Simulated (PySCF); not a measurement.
# C₅H₅F₃N (doublet): what the fields show

Input file:

```
{"job": {"kind": "epr", "basis": "pcH-1"}, "charge": 0, "multiplicity": 2}
F      1.041727     1.091603    -1.320207
C      1.472190     0.682698    -0.118656
F      2.646006     0.068536    -0.307523
F      1.730753     1.799742     0.586046
C      0.449817    -0.208948     0.595682
C      0.167557    -1.414131    -0.292966
C     -1.055516    -1.294297    -0.737659
C     -1.806275    -0.132814    -0.222793
N     -0.848463     0.441266     0.739676
H      0.871184    -0.457072     1.579594
H      0.915612    -2.148942    -0.509737
H     -2.086703     0.558822    -1.024994
H     -2.710754    -0.438273     0.311000
H     -0.787815     1.451338     0.700371
```

Run with:

```sh
OMP_NUM_THREADS=1 python probes_run.py task.json out
```

Geometry: GFN2-xTB.

Method: PySCF, UKS B3LYP, pcH-1 on C F H N, non-relativistic, mean-field spin-orbit, GIAO.

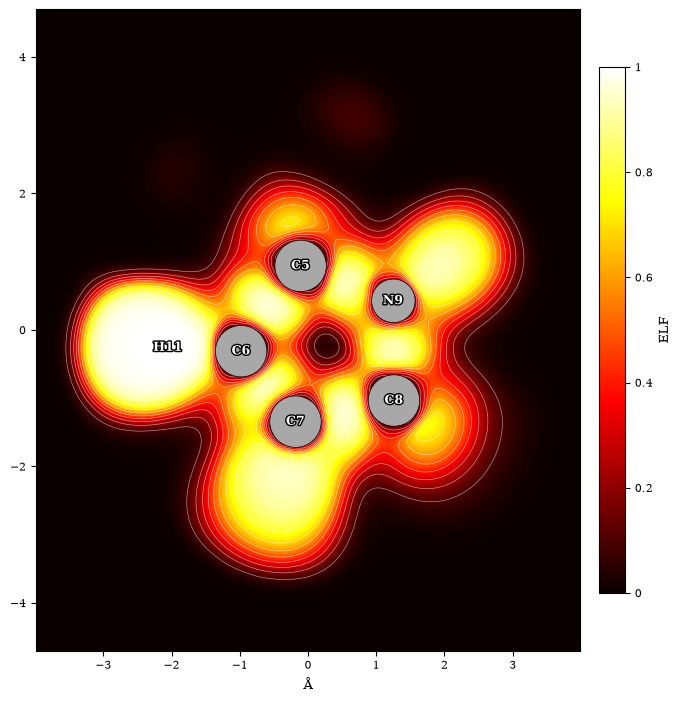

Figure 1. Electron localisation function on the plane of atoms C5, C6 and H11. Grey discs cover the atomic cores.

**Interpret the plot.**

- The plane passes through C, N and H nuclei.
- C–C (1.31 Å): the ELF peaks at about 0.90 between the atoms; a short, multiple covalent bond.
- C–N (1.46 Å): the ELF peaks at about 0.95 between the atoms, as expected for a shared electron pair.
- C–C (1.48 Å): the ELF peaks at about 0.95 between the atoms; a covalent bond.
- C–H (1.07 Å): the ELF climbs to about 1 towards the hydrogen, as it does in any bond to H (an ordinary covalent bond to hydrogen).
- The ELF also peaks beside C7, away from the bonds: non-bonding electrons, paired or unpaired.

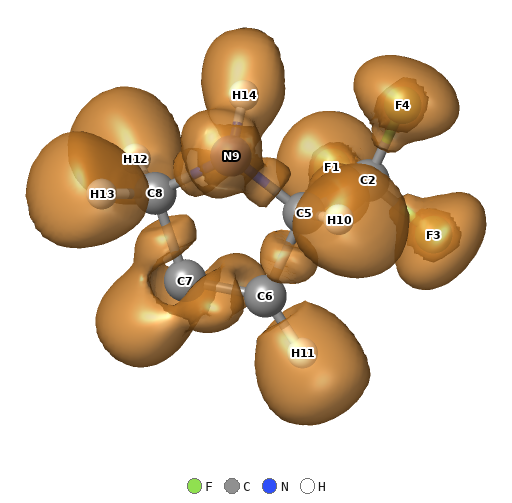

Figure 2. Isosurface of the electron localisation function at 0.75 (orange), seen across its widest extent. Only the valence region is drawn (cores and ρ < 0.01 e/Å³ removed).

**Where are the electrons localised?**

The ELF exceeds this value in two regions between bonded C–C atoms (shared pairs), four regions around hydrogen nuclei, one region on C in which the atom's valence shell and bonds are merged, three regions on F in which the atom's valence shell and bonds are merged and one joined region spread over several atoms (H, N), in which their bonds and any lone pairs are merged. Profiles from the grid: C–F (1.34 Å): the ELF peaks at about 0.85 between the atoms: a shared but strongly polarised pair.

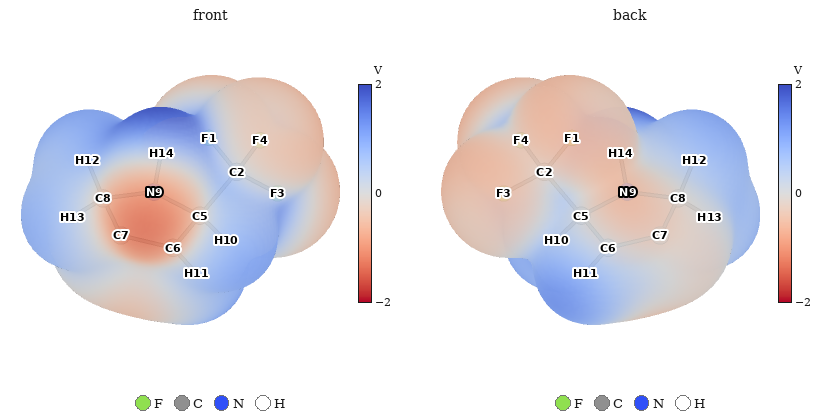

Figure 3. The electrostatic potential painted on the density surface at 0.002 e/bohr³, seen from the front and from behind; the colour scale runs from red (negative) to blue (positive).

**Describe the electrostatic potential map.**

The most negative region (about −1.2 V) lies over N9, the most positive (about +1.8 V) over H14. N9 is a likely acceptor of a hydrogen bond.

The PySCF run behind this (14 atoms in its input) needed 85 s on one thread of Arm Neoverse V1, with a peak memory of 1 GiB. The host was shared, so the time is rough.
